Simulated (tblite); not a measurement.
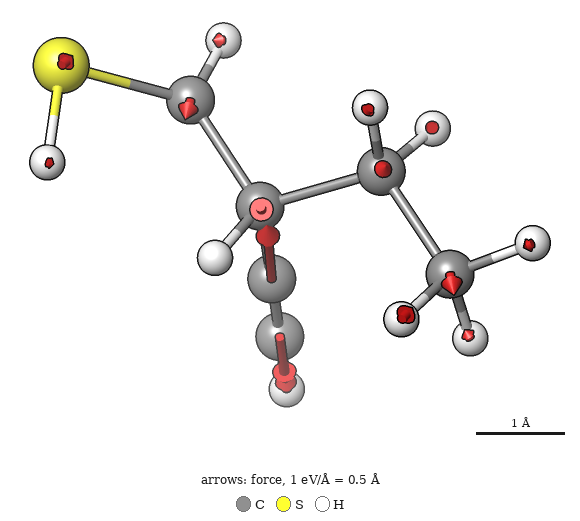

Starting geometry of C6H9S (multiplicity 2) with the computed forces as red arrows. The picture is a ball-and-stick view, seen from a free direction.

All numbers below come from tblite, GFN2-xTB geometry optimisation, gas phase. 

What follows when this structure is relaxed?

Answer. It isn't relaxed: the largest force vector, on a C atom, is 2.41 eV/Å. The final displacements have little in common with the starting forces (cosine between the two patterns 0.07). An H atom moves most after the best rigid fit: 0.64 Å. Largest moves by element: H 0.64 Å, S 0.53 Å, C 0.23 Å. Some distances before and after: C–C 1.496 → 1.454 Å, C–H 1.109 → 1.089 Å, C–H 1.068 → 1.049 Å, C–S 1.735 → 1.720 Å. Among the angles between lasting bonds that change: S–C–H 118.4° → 113.7°, C–S–H 99.5° → 96.6°, C–C–H 111.0° → 108.7°. Among other motions, groups turn about C–C by about 25°. After 111 geometry steps the energy has fallen by 0.104 eV. The run took 0.65 s on 1 thread of Arm Neoverse V1, with other jobs on the host.
